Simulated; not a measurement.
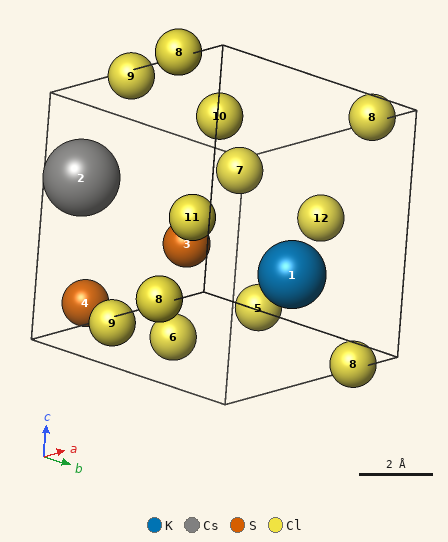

The input geometry (spheres-only view of the cell of the calculation, seen at an oblique angle; atoms are numbered from 1 in the order of the input).

Run report: CsKS₂Cl₈, molecular dynamics (part 1 of 3)

CsKS₂Cl₈ (disordered cell, 12 atoms in the cell), computed with DFT with LDA, PAW plane waves, no spin polarisation.

The structure is a generated disordered packing, not a quenched model of a glass. Figures and captions count atoms from 1; the log counts them from 0 in places.

### The input
```yaml
crystal:
  lattice:
    - [7.546698, 1.02723, 1.338187]
    - [-0.291278, 6.509573, -0.163816]
    - [-0.216519, -0.893399, 6.860894]
  atoms:
    - { symbol: K, position: [0.796672, 0.60964, 0.27068] }
    - { symbol: Cs, position: [0.088062, 0.114278, 0.668454] }
    - { symbol: S, position: [0.414331, 0.391836, 0.411728] }
    - { symbol: S, position: [0.084699, 0.186206, 0.180307] }
    - { symbol: Cl, position: [0.383617, 0.804179, 0.267537] }
    - { symbol: Cl, position: [0.302452, 0.455854, 0.071887] }
    - { symbol: Cl, position: [0.429712, 0.61736, 0.764743] }
    - { symbol: Cl, position: [0.746167, 0.994598, 0.018814] }
    - { symbol: Cl, position: [0.408213, 0.053435, 0.003012] }
    - { symbol: Cl, position: [0.636528, 0.319816, 0.86622] }
    - { symbol: Cl, position: [0.717936, 0.153, 0.396322] }
    - { symbol: Cl, position: [0.550727, 0.941638, 0.63429] }
kpoints:
  mp_grid: { grid: [2, 3, 2] }
magnetization:
  spin_polarized: false
scf:
  occupations: { method: fermi_dirac, width: 0.05 }
hamiltonian:
  pseudopotentials: { kind: paw }
  xc: lda
basis:
  ecutwfc: 420
md:
  timestep: 1.0
  n_steps: 30
  ensemble: nvt_langevin
  temperature: 1200.0
  initial_velocities: maxwell_boltzmann
  seed: 169891
```

Run as:
```bash
dft run input.yaml --threads 2 --pin off --max-ram 2560MiB --backend cpu --events-out ev --progress --plain --runs-dir out
```

### Log
```
Warning: md: disabling space-group detection — thermal motion breaks the input geometry's symmetry, so no spatial operation reduces the k-mesh or symmetrises the density; time reversal is kept, so that k and −k are solved as one point where they differ and the mesh holds both, and exact exchange and, on two spinor components, a DFT+U term hold to it where the run has them: on two components no moment then forms, and a state that bears one, which a typed moment (crystal.atoms[].spin; refused beside efield: under a hybrid functional) reaches, can lie lower, under hf by electronvolts; crystal.symmetry.detect: false (a key that needs symmetry detection or time reversal refuses this as the deck is read) with time_reversal: false beside it drops time reversal too
Engine: dft, aarch64-unknown-linux-gnu
Pseudopotentials: kind: paw
Pseudopotential: K, paw, valence charge 9, recommended cutoff 420 eV (normal), K.paw
Pseudopotential: Cs, paw, valence charge 9, recommended cutoff 420 eV (normal), Cs.paw
Pseudopotential: S, paw, valence charge 6, recommended cutoff 420 eV (normal), S.paw
Pseudopotential: Cl, paw, valence charge 7, recommended cutoff 420 eV (normal), Cl.paw
Functional definition: SPW92
  exchange = slater_x
  correlation = pw_c
Crystal: 12 atoms, lattice volume = 340.266 Å³
Basis set: ecut = 420 eV, 6613 PW (Γ)
Bands: 55, of which v1, the nominal top of the filled ones, is band 43 counted from 1 (42 counted from 0)
Symmetry: 1 space group operations
k-points: 8 of 12 (time reversal used)
Non-local potential: K, projectors of the file, l = 0: 3, l = 1: 2, l = 2: 2
Non-local potential: Cs, projectors of the file, l = 0: 3, l = 1: 2, l = 2: 2, l = 3: 2
Non-local potential: S, projectors of the file, l = 0: 2, l = 1: 2, l = 2: 2
Non-local potential: Cl, projectors of the file, l = 0: 2, l = 1: 2, l = 2: 2
PAW form: soft (Blöchl's): semilocal exchange-correlation on the pseudo side does not see the compensation charge
PAW frozen core: K, regenerated for the run's functional, and the local potential with it (the file was generated under x = pbe(κ = 0.804, μ = 0.2195149727645171), c = pbe(β = 0.06672455060314922))
PAW frozen core: Cs, regenerated for the run's functional, and the local potential with it (the file was generated under x = pbe(κ = 0.804, μ = 0.2195149727645171), c = pbe(β = 0.06672455060314922))
PAW frozen core: S, regenerated for the run's functional, and the local potential with it (the file was generated under x = pbe(κ = 0.804, μ = 0.2195149727645171), c = pbe(β = 0.06672455060314922))
PAW frozen core: Cl, regenerated for the run's functional, and the local potential with it (the file was generated under x = pbe(κ = 0.804, μ = 0.2195149727645171), c = pbe(β = 0.06672455060314922))
PAW one-centre angular grid: K, 110 points (default); XC on 64 Gauss nodes
PAW one-centre angular grid: Cs, 194 points (default); XC on 64 Gauss nodes
PAW one-centre angular grid: S, 110 points (default); XC on 64 Gauss nodes
PAW one-centre angular grid: Cl, 110 points (default); XC on 64 Gauss nodes
Initial density: superposition of atomic densities (neutral atoms: chi_scale 0, normalization atom), corrected by the library's trained network
Initial wavefunctions: pseudopotential atomic-orbital guess
Functional: x = slater, c = lda
SCF iter   1: F=—  HF=-17092.009958 eV  |F-HF|=—  |Δ(HF+E_count)|=         —  Δρ=6.90e-3  dr2=2.18e-1  ethr=1.77e-3  ⟨swp⟩=8.0  Hψ=1893  notcnv=0  defer=8
preconditioner: auto → LDOS  [metal: Δε(μ)=0.033 eV  Ē_g=10.049 eV  σ=0.050 eV  W_gap=0.16  n_scr=60 (ndim 8)  ℏωp=18.2 eV  f_vac=0.135  D(μ)=12.94/eV (n_scr^D=102)  β→1.0]
SCF iter   2: F=—  HF=-17091.975406 eV  |F-HF|=—  |Δ(HF+E_count)|=   3.46e-2  Δρ=2.91e-3  dr2=2.49e-2  ethr=2.54e-4  ⟨swp⟩=3.4  Hψ=908  notcnv=0  defer=18
SCF iter   3: F=—  HF=-17091.970892 eV  |F-HF|=—  |Δ(HF+E_count)|=   4.51e-3  Δρ=1.44e-3  dr2=1.30e-2  ethr=2.89e-5  ⟨swp⟩=2.4  Hψ=731  notcnv=0  defer=18
SCF iter   4: F=—  HF=-17091.968859 eV  |F-HF|=—  |Δ(HF+E_count)|=   2.03e-3  Δρ=4.06e-4  dr2=1.20e-3  ethr=1.51e-5  ⟨swp⟩=2.9  Hψ=738  notcnv=0  defer=18
SCF iter   5: F=—  HF=-17091.968738 eV  |F-HF|=—  |Δ(HF+E_count)|=   1.20e-4  Δρ=1.89e-4  dr2=2.87e-4  ethr=1.39e-6  ⟨swp⟩=2.4  Hψ=767  notcnv=0  defer=18
SCF iter   6: F=—  HF=-17091.968701 eV  |F-HF|=—  |Δ(HF+E_count)|=   3.76e-5  Δρ=9.09e-5  dr2=6.23e-5  ethr=3.34e-7  ⟨swp⟩=1.0  Hψ=422  notcnv=0  defer=18
SCF iter   7: F=—  HF=-17091.968703 eV  |F-HF|=—  |Δ(HF+E_count)|=   2.78e-6  Δρ=5.09e-5  dr2=1.83e-5  ethr=7.24e-8  ⟨swp⟩=1.0  Hψ=422  notcnv=0  defer=18
SCF iter   8: F=—  HF=-17091.968699 eV  |F-HF|=—  |Δ(HF+E_count)|=   3.87e-6  Δρ=2.55e-5  dr2=4.60e-6  ethr=2.13e-8  ⟨swp⟩=1.0  Hψ=422  notcnv=0  defer=18
SCF iter   9: F=—  HF=-17091.968870 eV  |F-HF|=—  |Δ(HF+E_count)|=   1.71e-4  Δρ=1.20e-5  dr2=9.17e-7  ethr=5.35e-9  ⟨swp⟩=2.0  Hψ=678  notcnv=0  defer=18
SCF iter  10: F=—  HF=-17091.968870 eV  |F-HF|=—  |Δ(HF+E_count)|=   1.24e-7  Δρ=5.93e-6  dr2=2.29e-7  ethr=1.07e-9  ⟨swp⟩=2.0  Hψ=730  notcnv=0  defer=18
SCF iter  11: F=—  HF=-17091.968870 eV  |F-HF|=—  |Δ(HF+E_count)|=   3.19e-8  Δρ=2.58e-6  dr2=4.51e-8  ethr=2.66e-10  ⟨swp⟩=2.0  Hψ=727  notcnv=0  defer=18
SCF iter  12: F=-17091.968870 eV  HF=-17091.968870 eV  |F-HF|=7.51e-9  |Δ(HF+E_count)|=   6.35e-9  Δρ=1.24e-6  dr2=9.06e-9  ethr=1.40e-11  ⟨swp⟩=4.0  Hψ=1502  notcnv=0
SCF 1 converged in 12 iterations: F = -17091.968870 eV  dr2 = 9.06e-9
  greatest PAW one-centre occupation: 0.985 electrons in one spin orbital (limit 2), on the K atom at site 0 (counted from 0), in its partial waves of l = 0
md step     0: t =     0.00 fs  T =  1100.0 K  F+E_penalty+E_count = -17091.96887000 eV  E_kin = 1.706232 eV  (12 SCF iters)
Initial density: handed on by an earlier stage of this run
Initial wavefunctions: those handed on with the density
iter 1 solved again at ethr=2.08e-5 eV; its pass at ethr=3.10e-3 eV (dr2=1.79e-2 eV) is discarded
SCF iter   1: F=—  HF=-17091.943232 eV  |F-HF|=—  |Δ(HF+E_count)|=         —  Δρ=1.57e-3  dr2=1.41e-2  ethr=2.08e-5  ⟨swp⟩=2.0  Hψ=1878  notcnv=0
preconditioner: auto → LDOS  [metal: Δε(μ)=0.028 eV  Ē_g=10.092 eV  σ=0.050 eV  W_gap=0.14  n_scr=60 (ndim 8)  ℏωp=18.2 eV  f_vac=0.127  D(μ)=13.81/eV (n_scr^D=114)  β→1.0]
SCF iter   2: F=—  HF=-17091.942002 eV  |F-HF|=—  |Δ(HF+E_count)|=   1.23e-3  Δρ=9.07e-4  dr2=2.18e-3  ethr=1.63e-5  ⟨swp⟩=3.0  Hψ=794  notcnv=0
SCF iter   3: F=—  HF=-17091.941418 eV  |F-HF|=—  |Δ(HF+E_count)|=   5.84e-4  Δρ=2.64e-4  dr2=5.09e-4  ethr=2.54e-6  ⟨swp⟩=2.0  Hψ=707  notcnv=0
SCF iter   4: F=—  HF=-17091.941361 eV  |F-HF|=—  |Δ(HF+E_count)|=   5.71e-5  Δρ=1.13e-4  dr2=7.67e-5  ethr=5.92e-7  ⟨swp⟩=2.0  Hψ=464  notcnv=0
SCF iter   5: F=—  HF=-17091.941346 eV  |F-HF|=—  |Δ(HF+E_count)|=   1.47e-5  Δρ=4.49e-5  dr2=1.51e-5  ethr=8.92e-8  ⟨swp⟩=1.0  Hψ=440  notcnv=0
SCF iter   6: F=—  HF=-17091.941350 eV  |F-HF|=—  |Δ(HF+E_count)|=   4.05e-6  Δρ=2.57e-5  dr2=4.52e-6  ethr=1.75e-8  ⟨swp⟩=1.0  Hψ=440  notcnv=0
SCF iter   7: F=—  HF=-17091.941519 eV  |F-HF|=—  |Δ(HF+E_count)|=   1.69e-4  Δρ=1.27e-5  dr2=1.15e-6  ethr=5.26e-9  ⟨swp⟩=2.2  Hψ=778  notcnv=0
SCF iter   8: F=—  HF=-17091.941519 eV  |F-HF|=—  |Δ(HF+E_count)|=   1.61e-7  Δρ=6.81e-6  dr2=3.29e-7  ethr=1.34e-9  ⟨swp⟩=1.0  Hψ=440  notcnv=0
SCF iter   9: F=—  HF=-17091.941519 eV  |F-HF|=—  |Δ(HF+E_count)|=   4.18e-8  Δρ=2.84e-6  dr2=5.83e-8  ethr=3.82e-10  ⟨swp⟩=1.0  Hψ=440  notcnv=0
SCF iter  10: F=-17091.941519 eV  HF=-17091.941519 eV  |F-HF|=4.08e-9  |Δ(HF+E_count)|=   7.43e-9  Δρ=8.92e-7  dr2=4.90e-9  ethr=1.40e-11  ⟨swp⟩=2.8  Hψ=1593  notcnv=0
SCF 2 converged in 10 iterations: F = -17091.941519 eV  dr2 = 4.90e-9
md step     1: t =     1.00 fs  T =  1001.2 K  F+E_penalty+E_count = -17091.94151900 eV  E_kin = 1.552938 eV  (10 SCF iters)
[... from here on the SCF iterations and repeated set-up lines of each step are left out, up to the last step ...]
SCF 3 converged in 10 iterations: F = -17091.918765 eV  dr2 = 4.89e-9
md step     2: t =     2.00 fs  T =  1048.1 K  F+E_penalty+E_count = -17091.91876502 eV  E_kin = 1.625686 eV  (10 SCF iters)
SCF 4 converged in 10 iterations: F = -17091.903747 eV  dr2 = 4.04e-9
md step     3: t =     3.00 fs  T =  1014.6 K  F+E_penalty+E_count = -17091.90374664 eV  E_kin = 1.573716 eV  (10 SCF iters)
SCF 5 converged in 10 iterations: F = -17091.897135 eV  dr2 = 6.08e-9
md step     4: t =     4.00 fs  T =   936.8 K  F+E_penalty+E_count = -17091.89713520 eV  E_kin = 1.453157 eV  (10 SCF iters)
SCF 6 converged in 7 iterations: F = -17091.898850 eV  dr2 = 7.88e-9
md step     5: t =     5.00 fs  T =  1082.0 K  F+E_penalty+E_count = -17091.89884995 eV  E_kin = 1.678366 eV  (7 SCF iters)
SCF 7 converged in 7 iterations: F = -17091.907295 eV  dr2 = 4.00e-9
md step     6: t =     6.00 fs  T =  1075.3 K  F+E_penalty+E_count = -17091.90729483 eV  E_kin = 1.667929 eV  (7 SCF iters)
SCF 8 converged in 8 iterations: F = -17091.922361 eV  dr2 = 9.04e-10
md step     7: t =     7.00 fs  T =  1213.7 K  F+E_penalty+E_count = -17091.92236113 eV  E_kin = 1.882583 eV  (8 SCF iters)
SCF 9 converged in 6 iterations: F = -17091.944736 eV  dr2 = 6.36e-9
md step     8: t =     8.00 fs  T =  1199.3 K  F+E_penalty+E_count = -17091.94473557 eV  E_kin = 1.860227 eV  (6 SCF iters)
SCF 10 converged in 7 iterations: F = -17091.973763 eV  dr2 = 1.06e-8
md step     9: t =     9.00 fs  T =  1199.5 K  F+E_penalty+E_count = -17091.97376291 eV  E_kin = 1.860600 eV  (7 SCF iters)
SCF 11 converged in 10 iterations: F = -17092.007965 eV  dr2 = 3.79e-9
md step    10: t =    10.00 fs  T =  1200.8 K  F+E_penalty+E_count = -17092.00796528 eV  E_kin = 1.862566 eV  (10 SCF iters)
SCF 12 converged in 7 iterations: F = -17092.051075 eV  dr2 = 3.67e-9
md step    11: t =    11.00 fs  T =  1215.5 K  F+E_penalty+E_count = -17092.05107490 eV  E_kin = 1.885348 eV  (7 SCF iters)
SCF 13 converged in 7 iterations: F = -17092.099453 eV  dr2 = 9.42e-9
md step    12: t =    12.00 fs  T =  1235.5 K  F+E_penalty+E_count = -17092.09945265 eV  E_kin = 1.916446 eV  (7 SCF iters)
SCF 14 converged in 7 iterations: F = -17092.150552 eV  dr2 = 3.30e-9
md step    13: t =    13.00 fs  T =  1318.7 K  F+E_penalty+E_count = -17092.15055168 eV  E_kin = 2.045530 eV  (7 SCF iters)
SCF 15 converged in 7 iterations: F = -17092.208522 eV  dr2 = 6.39e-9
md step    14: t =    14.00 fs  T =  1390.8 K  F+E_penalty+E_count = -17092.20852204 eV  E_kin = 2.157367 eV  (7 SCF iters)
SCF 16 converged in 7 iterations: F = -17092.269479 eV  dr2 = 3.22e-9
md step    15: t =    15.00 fs  T =  1417.1 K  F+E_penalty+E_count = -17092.26947908 eV  E_kin = 2.198039 eV  (7 SCF iters)
SCF 17 converged in 6 iterations: F = -17092.333559 eV  dr2 = 9.67e-9
md step    16: t =    16.00 fs  T =  1387.0 K  F+E_penalty+E_count = -17092.33355883 eV  E_kin = 2.151406 eV  (6 SCF iters)
SCF 18 converged in 7 iterations: F = -17092.404611 eV  dr2 = 6.34e-9
md step    17: t =    17.00 fs  T =  1484.0 K  F+E_penalty+E_count = -17092.40461104 eV  E_kin = 2.301817 eV  (7 SCF iters)
SCF 19 converged in 6 iterations: F = -17092.485085 eV  dr2 = 9.31e-9
md step    18: t =    18.00 fs  T =  1641.2 K  F+E_penalty+E_count = -17092.48508453 eV  E_kin = 2.545710 eV  (6 SCF iters)
SCF 20 converged in 6 iterations: F = -17092.570377 eV  dr2 = 9.53e-9
md step    19: t =    19.00 fs  T =  1718.9 K  F+E_penalty+E_count = -17092.57037750 eV  E_kin = 2.666273 eV  (6 SCF iters)
SCF 21 converged in 10 iterations: F = -17092.655595 eV  dr2 = 5.14e-9
md step    20: t =    20.00 fs  T =  1752.5 K  F+E_penalty+E_count = -17092.65559495 eV  E_kin = 2.718363 eV  (10 SCF iters)
SCF 22 converged in 7 iterations: F = -17092.740944 eV  dr2 = 3.50e-9
md step    21: t =    21.00 fs  T =  1811.4 K  F+E_penalty+E_count = -17092.74094385 eV  E_kin = 2.809680 eV  (7 SCF iters)
SCF 23 converged in 7 iterations: F = -17092.828353 eV  dr2 = 8.90e-9
md step    22: t =    22.00 fs  T =  1832.2 K  F+E_penalty+E_count = -17092.82835334 eV  E_kin = 2.841978 eV  (7 SCF iters)
SCF 24 converged in 7 iterations: F = -17092.918060 eV  dr2 = 5.34e-9
md step    23: t =    23.00 fs  T =  1682.2 K  F+E_penalty+E_count = -17092.91805965 eV  E_kin = 2.609311 eV  (7 SCF iters)
SCF 25 converged in 7 iterations: F = -17093.014105 eV  dr2 = 5.39e-9
md step    24: t =    24.00 fs  T =  1756.5 K  F+E_penalty+E_count = -17093.01410505 eV  E_kin = 2.724486 eV  (7 SCF iters)
SCF 26 converged in 8 iterations: F = -17093.119608 eV  dr2 = 2.55e-9
md step    25: t =    25.00 fs  T =  1777.0 K  F+E_penalty+E_count = -17093.11960847 eV  E_kin = 2.756328 eV  (8 SCF iters)
SCF 27 converged in 7 iterations: F = -17093.230301 eV  dr2 = 9.91e-9
md step    26: t =    26.00 fs  T =  1673.1 K  F+E_penalty+E_count = -17093.23030108 eV  E_kin = 2.595133 eV  (7 SCF iters)
SCF 28 converged in 7 iterations: F = -17093.348123 eV  dr2 = 6.01e-9
md step    27: t =    27.00 fs  T =  1736.5 K  F+E_penalty+E_count = -17093.34812281 eV  E_kin = 2.693499 eV  (7 SCF iters)
SCF 29 converged in 7 iterations: F = -17093.472747 eV  dr2 = 7.60e-9
md step    28: t =    28.00 fs  T =  1852.2 K  F+E_penalty+E_count = -17093.47274715 eV  E_kin = 2.873028 eV  (7 SCF iters)
SCF 30 converged in 7 iterations: F = -17093.599611 eV  dr2 = 1.05e-8
md step    29: t =    29.00 fs  T =  2012.1 K  F+E_penalty+E_count = -17093.59961098 eV  E_kin = 3.120943 eV  (7 SCF iters)
iter 1 solved again at ethr=2.35e-5 eV; its pass at ethr=3.10e-3 eV (dr2=2.02e-2 eV) is discarded
SCF iter   1: F=—  HF=-17093.729052 eV  |F-HF|=—  |Δ(HF+E_count)|=         —  Δρ=1.67e-3  dr2=1.67e-2  ethr=2.35e-5  ⟨swp⟩=3.0  Hψ=1860  notcnv=0
preconditioner: auto → LDOS  [metal: Δε(μ)=0.028 eV  Ē_g=10.354 eV  σ=0.050 eV  W_gap=0.14  n_scr=60 (ndim 8)  ℏωp=18.2 eV  f_vac=0.123  D(μ)=9.67/eV (n_scr^D=70)  β→1.0]
SCF iter   2: F=—  HF=-17093.727284 eV  |F-HF|=—  |Δ(HF+E_count)|=   1.77e-3  Δρ=7.84e-4  dr2=2.19e-3  ethr=1.94e-5  ⟨swp⟩=2.8  Hψ=776  notcnv=0
SCF iter   3: F=—  HF=-17093.726737 eV  |F-HF|=—  |Δ(HF+E_count)|=   5.47e-4  Δρ=3.39e-4  dr2=8.25e-4  ethr=2.55e-6  ⟨swp⟩=2.0  Hψ=714  notcnv=0
SCF iter   4: F=—  HF=-17093.726621 eV  |F-HF|=—  |Δ(HF+E_count)|=   1.16e-4  Δρ=1.71e-4  dr2=2.22e-4  ethr=9.59e-7  ⟨swp⟩=3.0  Hψ=713  notcnv=0
SCF iter   5: F=—  HF=-17093.726597 eV  |F-HF|=—  |Δ(HF+E_count)|=   2.38e-5  Δρ=6.25e-5  dr2=3.54e-5  ethr=2.58e-7  ⟨swp⟩=1.0  Hψ=440  notcnv=0
SCF iter   6: F=—  HF=-17093.726600 eV  |F-HF|=—  |Δ(HF+E_count)|=   2.93e-6  Δρ=3.07e-5  dr2=7.11e-6  ethr=4.11e-8  ⟨swp⟩=1.0  Hψ=440  notcnv=0
SCF iter   7: F=—  HF=-17093.726772 eV  |F-HF|=—  |Δ(HF+E_count)|=   1.72e-4  Δρ=1.73e-5  dr2=2.04e-6  ethr=8.27e-9  ⟨swp⟩=2.1  Hψ=757  notcnv=0
SCF iter   8: F=—  HF=-17093.726772 eV  |F-HF|=—  |Δ(HF+E_count)|=   3.21e-7  Δρ=9.17e-6  dr2=6.09e-7  ethr=2.38e-9  ⟨swp⟩=1.0  Hψ=440  notcnv=0
SCF iter   9: F=—  HF=-17093.726772 eV  |F-HF|=—  |Δ(HF+E_count)|=   8.89e-8  Δρ=4.58e-6  dr2=1.33e-7  ethr=7.09e-10  ⟨swp⟩=1.1  Hψ=482  notcnv=0
SCF iter  10: F=—  HF=-17093.726772 eV  |F-HF|=—  |Δ(HF+E_count)|=   2.10e-8  Δρ=2.05e-6  dr2=2.44e-8  ethr=1.55e-10  ⟨swp⟩=2.6  Hψ=763  notcnv=0
SCF iter  11: F=-17093.726772 eV  HF=-17093.726772 eV  |F-HF|=7.53e-9  |Δ(HF+E_count)|=   3.31e-9  Δρ=1.11e-6  dr2=8.60e-9  ethr=1.40e-11  ⟨swp⟩=4.0  Hψ=1448  notcnv=0
SCF 31 converged in 11 iterations: F = -17093.726772 eV  dr2 = 8.60e-9
md step    30: t =    30.00 fs  T =  1957.8 K  F+E_penalty+E_count = -17093.72677185 eV  E_kin = 3.036710 eV  (11 SCF iters)
```

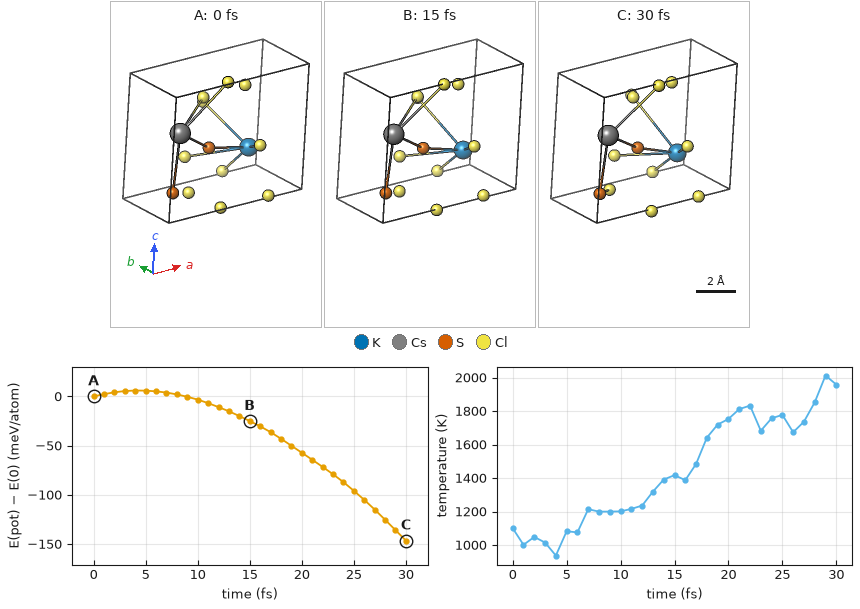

Frames of the molecular dynamics (ball-and-stick, simulation cell, seen slightly off an axis) above the curves, on which the letters mark them. The trajectory kept here has 31 frames over 30 fs. The temperature starts at 1100 K, ranges from 937 to 2012 K and averages 1718 K over the second half. The potential energy ends 146.5 meV/atom below its first value. With the common drift removed, the root-mean-square displacement is 0.27 Å, and Cl6 has moved furthest (0.47 Å).

```
SCF converged after 11 iterations
Free energy (F): -17093.726772 eV
Harris-Foulkes:  -17093.726772 eV  (|F-HF|=7.53e-9)
Internal energy: -17093.647355 eV  (E = F + TS)
E sigma→0 (E₀):  -17093.687063 eV
Entropy (-TS):   -0.079417 eV (-6.618 meV/atom)
Fermi energy:    2.903774 eV
--- Per-component energies (eV) ---
  E_band       = -394.929075
  E_kinetic    = 1886.208547
  E_local      = -3806.718330  (includes V_loc(G=0)·N_el)
  E_nonlocal   = 351.995589
  E_hartree    = 1322.987974
  E_xc         = -1337.776327
  E_vxc        = -1426.699133  (∫ρ·V_xc dr)
  E_paw        = -11780.696457  (= ΣΔE_a)
  E_vpaw       = -45.692733  (= ΣTr[D̂ρ^β])
  E_aug_tail   = 0.000814  (compensation charges beyond the density's cutoff)
  E_ewald      = -3732.007552
  E_core_change = 2.358385  (= ΣΔE_core)
  E_smearing   = -0.079417  (= −TS)
  E_closure    = -0.000000  (closes the sum)
  Σ components = -17093.726772   (vs F -17093.726772, Δ=0.00e0)
--- Forces (eV/Å), atoms counted from 1 ---
  atom   1  K     -0.19436197     0.01925319    -0.11394518
  atom   2  Cs    -0.02777044    -0.00505562     0.10058121
  atom   3  S     -0.03500700     1.17351749     0.36463431
  atom   4  S      0.89136578     1.33511291    -0.58035254
  atom   5  Cl     0.14581774    -0.46688436     0.85303927
  atom   6  Cl    -1.30742586    -1.90359745     0.73995101
  atom   7  Cl     0.36847734    -1.80991179    -1.27500682
  atom   8  Cl     1.81731874    -0.07340841    -0.21397916
  atom   9  Cl    -1.63422687    -0.16290035    -0.02079585
  atom  10  Cl     0.37713276     0.28450312     0.36941813
  atom  11  Cl    -0.45288348     0.21513540     0.71757541
  atom  12  Cl     0.05157645     1.39425523    -0.94112267
  max |Σ_I F_I| component: 1.94e-5 eV/Å
--- MD trajectory: 30 steps, t = 0.0 → 30.0 fs ---
  final state: T = 1957.8 K   F+E_penalty+E_count = -17093.72677185 eV   E_kin = 3.036710 eV
```

The run behind this (12 atoms in its input) needed 2.9 min on 2 threads of Arm Neoverse V1. The host was shared, so the time is rough. The program was a development build.
